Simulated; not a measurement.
# ZrC/ZnO/Hf, plane by plane

A film of ZnO between ZrC and Hf, with empty space beyond the electrodes. The atoms were relaxed with PBE.

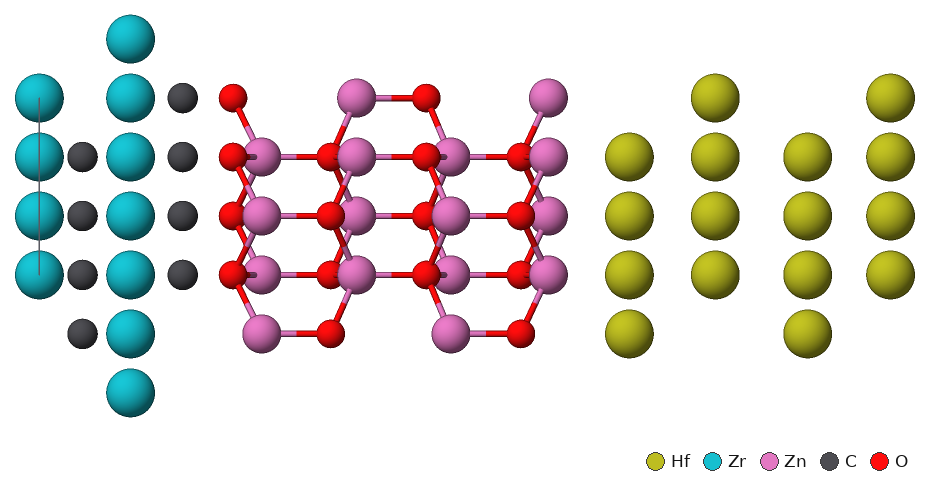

ZnO has the wurtzite structure here. Left to right the picture shows four planes of ZrC, eight planes that each hold Zn or O, and four planes of Hf. From its first to its last plane the ZnO film measures 8.85 Å. Next to it the electrodes' nearest planes stand 1.41 Å away on the left and 2.27 Å on the right. To share one net in the plane, the materials are stretched (+) or compressed (−) along the interface: ZrC by −0.6 %, ZnO by +0.6 % and Hf by +3.4 %.

```
plane  atoms  distance to the next (Å)
    1   1 Zr                      1.21
    2    1 C                      1.35
    3   1 Zr                      1.46
    4    1 C                      1.41
    5    1 O                      0.81
    6   1 Zn                      1.94
    7    1 O                      0.73
    8   1 Zn                      1.96
    9    1 O                      0.69
   10   1 Zn                      1.96
   11    1 O                      0.77
   12   1 Zn                      2.27
   13   1 Hf                      2.41
   14   1 Hf                      2.59
   15   1 Hf                      2.33
   16   1 Hf
```

Cost of the run (relaxation of atoms, PBE, Hf2ZrZn2CO2, 16 atoms, k-mesh 8×8×1, cutoff 420 eV): 97 s of wall time on 4 threads of Arm Neoverse V1, shared host.
